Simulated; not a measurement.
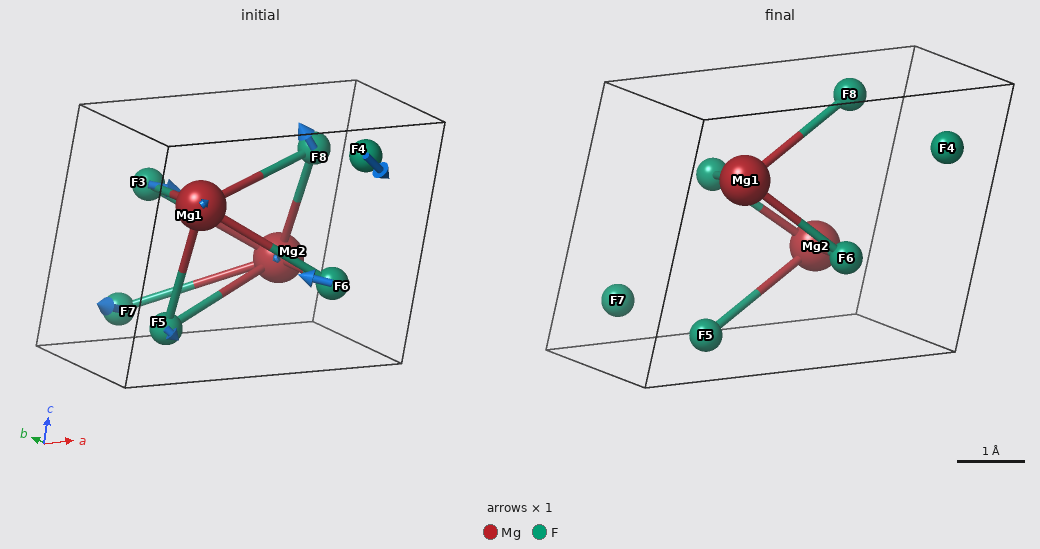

The structure of solid MgF3 (built on the Ni3Sn (D0_19)_194 type) (coarse preliminary run) before (left) and after (right) a relaxation, at one scale. The blue arrows give the displacements (the part carried along by the change of the cell is left out), at their true length.

Style: ball-and-stick. Shown: the cell of the calculation, slightly off an axis.

Theory: DFT PBE, scalar-relativistic, plane waves, PAW. Settings: plane-wave cutoff 420 eV; k-point mesh 6 × 6 × 6; occupations gaussian; smearing width 0.1 eV; collinear spin; cell and atoms relaxed; force threshold 0.015 eV/Å; at most 120 steps.

### Summarise the run.

The run was cut off at its time limit before the relaxation converged, so the last structure is only a point on the way. F4 moves most relative to the cell: 0.64 Å along [1 0 −1]. By element the largest moves are F 0.64 Å, Mg 0.14 Å. The drawn cell changes as follows: a 4.378 → 4.837 Å (+10.5 %), b 4.548 → 4.068 Å (−10.6 %), c 4.580 → 4.793 Å (+4.7 %), α 119.1° → 114.2°, β 87.9° → 80.5°, γ 90.0° → 98.0°; the volume changes by +6.2 %. Near-neighbour distances that change, for instance: Mg1–F8 2.539 → 3.191 Å, Mg2–F7 2.571 → 3.093 Å, Mg2–F8 2.315 → 2.832 Å, Mg1–F4 2.450 → 1.972 Å. Bond angles that change, for instance: F6–Mg2–F7 62.8° → 90.2°, Mg1–F8–Mg2 91.4° → 114.9°, Mg1–F4–Mg2 94.2° → 115.9°. The space group stays P1 (No. 1). The energy falls by 2.244 eV per cell of the calculation in 7 geometry steps. The largest force component goes from 1.1 to 0.39 eV/Å. The pressure goes from 1.37 to −0.14 GPa.

Timing: the PBE cell relaxation behind this (8 atoms in its input) was stopped at its time limit after 16 min of wall time on one thread of Arm Neoverse V1, with a peak memory of 0.71 GiB. Launch command: `dft run input.yaml --threads 1 --pin off --max-ram 2560MiB --backend cpu --events-out ev --progress --plain --runs-dir out`. The host was shared, and the program was a development build.
